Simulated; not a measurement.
# How the atoms of PbO vibrate

PbO (space group R3m, No. 160), a = 4.193 Å and c = 7.359 Å. The arrows show how the atoms move in two of the vibrations at the zone centre; half a period later all arrows turn round. Modes computed with LDA from the forces in 1 × 1 × 1 supercells with displaced atoms (a plane-wave cutoff of 420 eV and 9 × 9 × 9 k-points in the supercell), at the computed lattice constants.

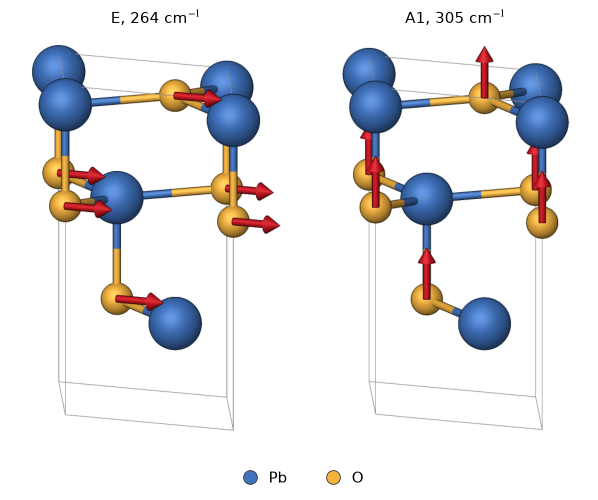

The E mode at 264 cm⁻¹ is twofold, so the motion can also point elsewhere; in it the O and Pb atoms move against each other, O 12.9 times as far as Pb, the inverse of their mass ratio. It is active in infrared absorption and Raman scattering. The A1 mode at 305 cm⁻¹: the O and Pb atoms move against each other, O 13.0 times as far as Pb, the inverse of their mass ratio. It is active in infrared absorption and Raman scattering. The electric field that a polar vibration sets up near the zone centre splits off a longitudinal mode at a higher frequency, which isn't drawn here.

This is a hypothetical crystal: its structure was drawn up for calculations, not measured.

Measured cost: 89 s on 4 threads of Arm Neoverse V2, shared host (DFPT phonons and Raman tensors, LDA, PbO, 2 atoms, k-mesh 9×9×9, cutoff 420 eV).
